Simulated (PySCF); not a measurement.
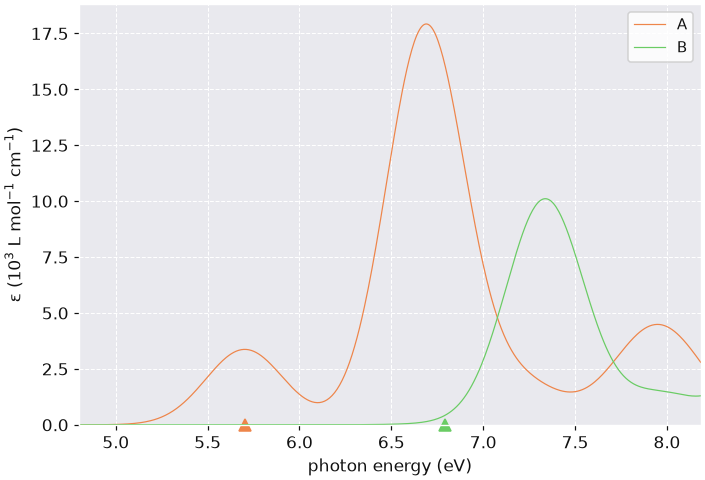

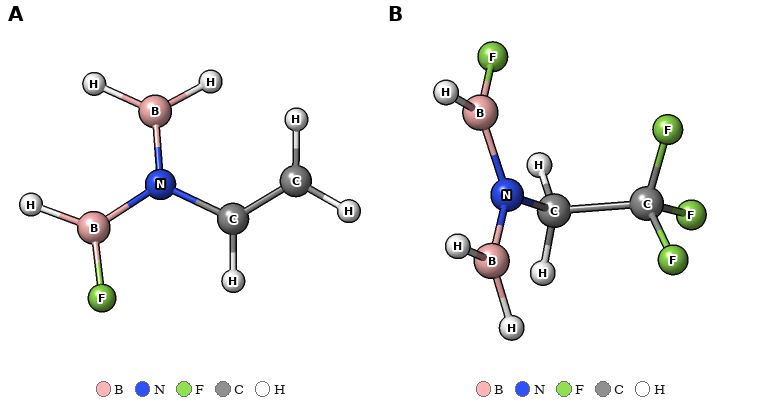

Related molecules: A is C₂H₆B₂FN, SMILES BN(BF)C=C; B is C₂H₅B₂F₄N, SMILES BN(BF)CC(F)(F)F. Vertical TDDFT absorption, CAM-B3LYP/def2-SVPD in PySCF 2.14.0, at a GFN2-xTB geometry (no frequency check); Gaussians of 1/e half-width 0.30 eV, triangles mark S1, and the range ends where the computed states of one molecule run out.

How does the lowest singlet move?

Answer. A: 5.70 eV (f = 0.062, mainly HOMO → LUMO (98 %)); B: 6.79 eV (f = 0.001, mainly HOMO−1 → LUMO (92 %)). From A to B it shifts 1.09 eV to the blue, but one of these states is bright and the other nearly dark, so it isn't one band that moves.

And the brightest state of each within the range drawn?

Answer. A: S3 at 6.70 eV, f = 0.26; B: S2 at 7.34 eV, f = 0.19.

Limits of at least one run: core orbitals are frozen in the response; one conformer of a flexible molecule; the tight-binding geometry is rougher than a DFT one and adds to the error.

Timing: of two timed runs behind this (TDDFT CAM-B3LYP/def2-SVPD; inputs of 12 to 14 atoms), the shorter took 44 s of wall time and the longer 2 min, on one thread of Intel Xeon at 2.5 GHz. The hosts were shared with other jobs.
